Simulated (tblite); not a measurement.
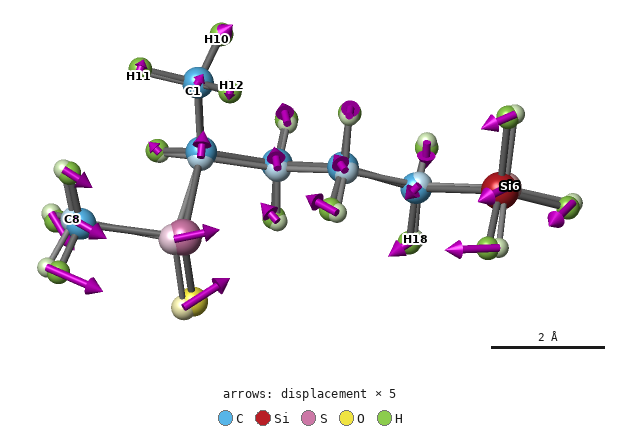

This is a relaxation of C$_{6}$H$_{16}$OSSi. The starting structure is drawn faded, the final one solid; purple arrows show the displacements, 5 times their true length. The two geometries are superimposed by the best rigid fit.

A ball-and-stick model, seen face on.

The calculation used tblite 0.8.0, GFN2-xTB geometry optimisation, gas phase. 

Q: Describe the change and its energy.

A: The largest move after the best rigid fit is that of an H atom, 0.24 Å. By element the largest moves are H 0.24 Å, O 0.20 Å, S 0.17 Å, Si 0.14 Å, C 0.14 Å. Some distances before and after: C–S 1.840 → 1.875 Å, C–S 1.816 → 1.849 Å, C–Si 1.869 → 1.900 Å, O–S 1.494 → 1.464 Å. Bond angles that change, for instance: C–C–S 111.3° → 106.6°, C–C–H 107.7° → 111.2°, C–C–Si 115.9° → 112.9°. After 87 geometry steps the energy has fallen by 0.162 eV.

The GFN2-xTB geometry optimisation behind this (25 atoms in its input) took 0.89 s of wall time on one thread of Arm Neoverse V1, with a peak memory of 0.18 GiB. The host was shared, so the time is rough.
